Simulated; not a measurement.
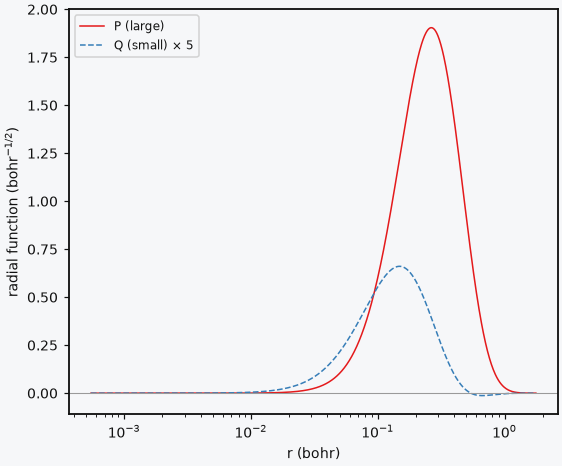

U³⁹⁺ (Z = 92, 53 electrons) in the configuration [Kr] 4d10 4f7 (4f5/2: 6, 4f7/2: 1). Computed with the in-house radial solver: Dirac Kohn-Sham, relativistic LDA (MacDonald-Vosko exchange, VWN5 correlation), spin-unpolarised, spherical densities, finite nucleus.

The plot shows the large and small radial components of the 4f5/2 spinor.

**Describe it and give its main numbers.**

The spinor has κ = 3: the large component has l = 3 and 0 radial nodes, the small one has l = 2. The small component carries 0.29 % of the norm; ⟨r⟩ = 0.313 bohr and the eigenvalue is −1737 eV.

Cost: the run behind this took 0.13 s of wall time on one thread (processor not recorded).
